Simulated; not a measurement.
## Single-point calculation, with input and output: SiO$_{3}$

The run: single-point calculation of SiO$_{3}$ (I4₁/amd, 8 atoms in the cell). Method and program: DFT PBE, scalar-relativistic, plane waves, PAW, no spin polarisation.

The structure was made by a generator, so it may or may not be a known phase. Figures and captions count atoms from 1; the log counts them from 0 in places.

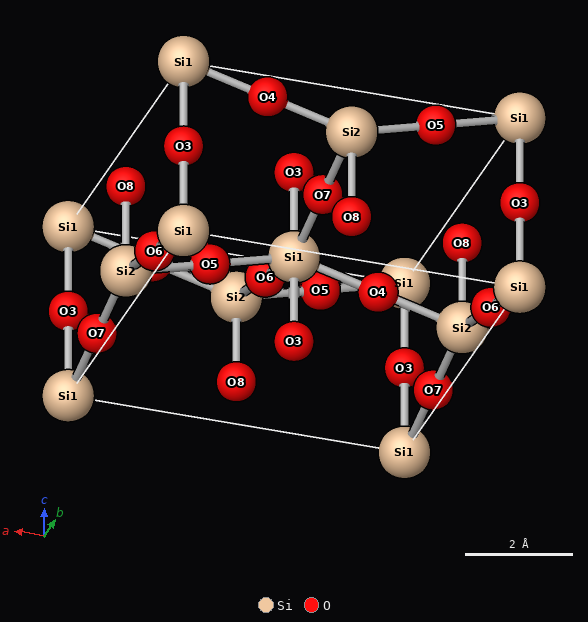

The structure (ball-and-stick view of the cell 2 times as large as that of the calculation, set on its symmetry axes, seen at an oblique angle; atoms are numbered from 1 in the order of the input). Near neighbours in the crystal (not all of them lie inside the picture): Si has 6 O at 1.73 to 1.82 Å; O has 2 Si at 1.73 to 1.82 Å.

### The input
```yaml
crystal:
  lattice:
    - [-3.34022163, 3.34022163, 1.82338834]
    - [3.34022163, -3.34022163, 1.82338834]
    - [3.34022163, 3.34022163, -1.82338834]
  atoms:
    - { symbol: Si, position: [0.0, 0.0, 0.0] }
    - { symbol: Si, position: [0.75, 0.25, 0.5] }
    - { symbol: O, position: [0.5, 0.5, 0.0] }
    - { symbol: O, position: [0.875, 0.625, 0.75] }
    - { symbol: O, position: [0.875, 0.125, 0.25] }
    - { symbol: O, position: [0.875, 0.125, 0.75] }
    - { symbol: O, position: [0.375, 0.125, 0.25] }
    - { symbol: O, position: [0.25, 0.75, 0.5] }
basis:
  ecutwfc: 420
kpoints:
  mp_grid: { grid: [6, 6, 6] }
hamiltonian:
  xc: pbe
scf:
  occupations: { method: gaussian, width: 0.1 }
  lower_state_search: "off"
output:
  forces: true
  stress: true
  eigenvalues: true
```

Launched with:
```bash
dft run input.yaml --threads 1 --pin off --max-ram 2560MiB --backend cpu --events-out ev --progress --plain --runs-dir out
```

### What the program printed
```
Engine: dft, x86_64-unknown-linux-gnu
Pseudopotentials: kind: paw
Pseudopotential: Si, paw, valence charge 4, recommended cutoff 420 eV (normal), Si.paw
Pseudopotential: O, paw, valence charge 6, recommended cutoff 420 eV (normal), O.paw
Functional definition: PBE
  parameter kappa = 0.804
  parameter beta = 0.06672455060314922
  exchange = pbe_x(kappa = kappa, mu = beta*pi^2/3)
  correlation = pbe_c(beta = beta)
Crystal: 8 atoms, lattice volume = 81.375 Å³
Basis set: ecut = 420 eV, 1575 PW (Γ), exchange–correlation on 72×72×72 points (8 copies of the dense FFT grid, shifted against one another)
Bands: 30, of which v1, the nominal top of the filled ones, is band 22 counted from 1 (21 counted from 0)
Symmetry: 16 space group operations
Space group: I41/amd (ITA 141), of the structure as read, at distance tolerance 4.3e-5 Å
k-points: 30 of 216
Non-local potential: Si, projectors of the file, l = 0: 2, l = 1: 2, l = 2: 2
Non-local potential: O, projectors of the file, l = 0: 2, l = 1: 2, l = 2: 1
PAW form: soft (Blöchl's): semilocal exchange-correlation on the pseudo side does not see the compensation charge
PAW one-centre angular grid: Si, 110 points (default); XC on 64 Gauss nodes
PAW one-centre angular grid: O, 110 points (default); XC on 64 Gauss nodes
Initial density: superposition of atomic densities (neutral atoms: chi_scale 0, normalization atom), corrected by the library's trained network
Initial wavefunctions: pseudopotential atomic-orbital guess
Functional: x = pbe(κ = 0.804, μ = 0.2195149727645171), c = pbe(β = 0.06672455060314922)
SCF iter   1: F=—  HF=-4670.835258 eV  |F-HF|=—  |Δ(HF+E_count)|=         —  Δρ=1.82e-2  dr2=2.48e-1  ethr=1.77e-3  ⟨swp⟩=6.4  Hψ=4734  notcnv=0  defer=4
preconditioner: auto → LDOS  [metal: Δε(μ)=0.026 eV  Ē_g=15.491 eV  σ=0.100 eV  W_gap=0.15  n_scr=16 (ndim 8)  ℏωp=27.3 eV  f_vac=0.070  D(μ)=4.92/eV (n_scr^D=52)  β→1.0]
SCF iter   2: F=—  HF=-4670.800933 eV  |F-HF|=—  |Δ(HF+E_count)|=   3.43e-2  Δρ=8.21e-3  dr2=4.07e-2  ethr=5.64e-4  ⟨swp⟩=2.0  Hψ=1278  notcnv=0  defer=58
SCF iter   3: F=—  HF=-4670.799020 eV  |F-HF|=—  |Δ(HF+E_count)|=   1.91e-3  Δρ=4.18e-3  dr2=1.46e-2  ethr=9.25e-5  ⟨swp⟩=2.4  Hψ=1424  notcnv=0  defer=58
SCF iter   4: F=—  HF=-4670.797289 eV  |F-HF|=—  |Δ(HF+E_count)|=   1.73e-3  Δρ=8.17e-4  dr2=2.20e-4  ethr=3.33e-5  ⟨swp⟩=1.4  Hψ=1011  notcnv=0  defer=58
SCF iter   5: F=—  HF=-4670.797321 eV  |F-HF|=—  |Δ(HF+E_count)|=   3.27e-5  Δρ=1.18e-4  dr2=7.93e-6  ethr=5.00e-7  ⟨swp⟩=2.3  Hψ=1397  notcnv=0  defer=58
SCF iter   6: F=—  HF=-4670.797345 eV  |F-HF|=—  |Δ(HF+E_count)|=   2.38e-5  Δρ=2.05e-5  dr2=1.32e-7  ethr=1.80e-8  ⟨swp⟩=2.5  Hψ=1491  notcnv=0  defer=58
SCF iter   7: F=-4670.797345 eV  HF=-4670.797345 eV  |F-HF|=1.04e-9  |Δ(HF+E_count)|=   1.65e-7  Δρ=3.28e-6  dr2=3.63e-9  ethr=2.27e-10  ⟨swp⟩=10.0  Hψ=4398  notcnv=0
SCF 1 converged in 7 iterations: F = -4670.797345 eV  dr2 = 3.63e-9
  greatest PAW one-centre occupation: 0.882 electrons in one spin orbital (limit 2), on the O atom at site 7 (counted from 0), in its partial waves of l = 0
```

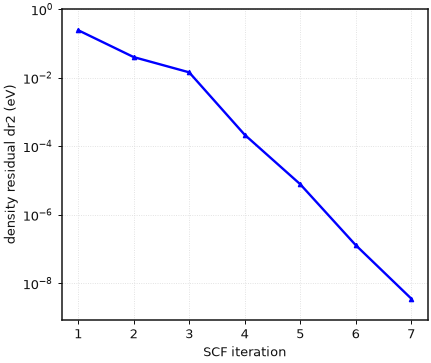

Convergence of the self-consistent field: density residual dr2 against the SCF iteration. The residual falls at every step.

```
SCF converged after 7 iterations
Free energy (F): -4670.797345 eV
Harris-Foulkes:  -4670.797345 eV  (|F-HF|=1.04e-9)
Internal energy: -4670.769389 eV  (E = F + TS)
E sigma→0 (E₀):  -4670.783367 eV
Entropy (-TS):   -0.027956 eV (-3.495 meV/atom)
Fermi energy:    5.093796 eV
--- Per-component energies (eV) ---
  E_band       = -118.352838
  E_kinetic    = 1143.323000
  E_local      = -2327.588282  (includes V_loc(G=0)·N_el)
  E_nonlocal   = 333.421275
  E_hartree    = 803.737767
  E_xc         = -550.919069
  E_vxc        = -656.226790  (∫ρ·V_xc dr)
  E_paw        = -1973.462896  (= ΣΔE_a)
  E_vpaw       = -218.774068  (= ΣTr[D̂ρ^β])
  E_aug_tail   = 0.014341  (compensation charges beyond the density's cutoff)
  E_ewald      = -2099.295524
  E_smearing   = -0.027956  (= −TS)
  E_closure    = -0.000000  (closes the sum)
  Σ components = -4670.797345   (vs F -4670.797345, Δ=0.00e0)
--- Forces (eV/Å), atoms counted from 1 ---
  atom   1  Si     0.00000000     0.00000000     0.00000000
  atom   2  Si    -0.00000000    -0.00000000     0.00000000
  atom   3  O      0.00000000     0.00000000     0.00000000
  atom   4  O      0.00000000    -0.00000000    -0.00000000
  atom   5  O     -0.00000000     0.00000000     0.00000000
  atom   6  O      0.00000000     0.00000000     0.00000000
  atom   7  O      0.00000000     0.00000000     0.00000000
  atom   8  O      0.00000000     0.00000000     0.00000000
  max |Σ_I F_I| component: 8.67e-18 eV/Å
--- Stress (GPa, compression-positive) ---
        3.957727       0.000000       0.000000
        0.000000       3.957727      -0.000000
        0.000000      -0.000000      -6.335457
  P = ⅓ Tr σ = 0.5267 GPa (5.267 kbar)
--- Band table (eV; the first three rows and the last of 30) ---
  k-point 0: bands = ["-15.9109", "-13.6507", "-13.0894", "-13.0894", "-12.0877", "-11.4470", "-3.8805", "-2.7643", "-2.0625", "-2.0625", "-0.7562", "0.7835", "1.5176", "1.5176", "2.2114", "2.6362", "2.6362", "3.8391", "3.8391", "3.9716", "4.9891", "5.2653", "5.4652", "5.4652", "9.7948", "13.4723", "14.3491", "14.3491", "16.5688", "16.8389"]
  k-point 1: bands = ["-15.8206", "-14.0423", "-13.0313", "-12.7470", "-12.1661", "-11.5029", "-3.7404", "-2.7218", "-2.1680", "-2.0757", "-0.6537", "0.8934", "1.5911", "1.6926", "1.9538", "2.6070", "2.6694", "3.4947", "3.8683", "4.0115", "4.9184", "5.1563", "5.3340", "5.4212", "10.2010", "13.7700", "14.2770", "14.6394", "16.1705", "16.8044"]
  k-point 2: bands = ["-15.5568", "-14.6152", "-12.8671", "-12.3702", "-12.3021", "-11.6680", "-3.3719", "-2.5967", "-2.4667", "-2.1960", "-0.2229", "1.2433", "1.3222", "1.7999", "2.0854", "2.4510", "2.6426", "2.7202", "3.9769", "4.2066", "4.5992", "5.0006", "5.1020", "5.3083", "11.1997", "13.6440", "14.5395", "15.3375", "15.8512", "16.6091"]
  k-point 29: bands = ["-14.9521", "-14.9521", "-13.1803", "-13.1803", "-11.6609", "-11.6609", "-2.6031", "-2.6031", "-1.6167", "-1.6167", "-0.4233", "-0.4233", "1.7521", "1.7521", "1.7647", "1.7647", "3.0690", "3.0690", "3.8391", "3.8391", "4.4502", "4.4502", "5.0048", "5.0048", "13.4813", "13.4813", "15.7605", "15.7605", "16.9385", "16.9385"]
```

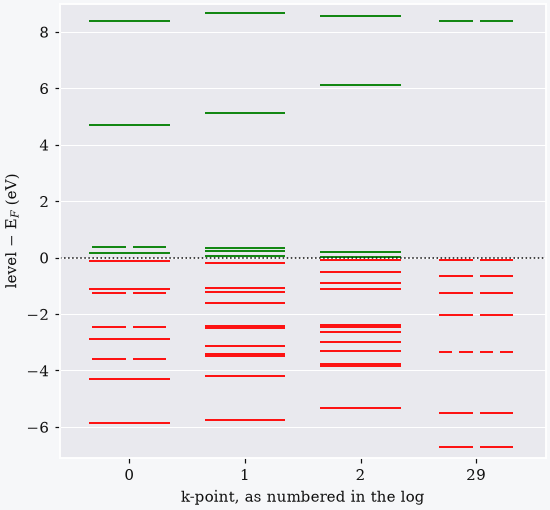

Kohn–Sham levels near the Fermi level (dotted) at the few k-points that the log prints; levels within 0.02 eV of each other stand side by side. The system is metallic on the full mesh.

### Summary

- outcome: converged
- space group (tolerance 0.01 Å): I4₁/amd (141)
- electrons treated: 44
- free energy: −4670.7973 eV
- Fermi energy: 5.094 eV
- gap on the k-point mesh: none (metallic)
- pressure: 0.53 GPa
- largest force (length of the vector): under 0.001 eV/Å
- hardware: 1 thread of Intel Xeon @ 2.50GHz (Skylake/Cascade Lake), 189 GiB of memory available, shared host
- wall time: 8 s
- peak memory: 0.39 GiB
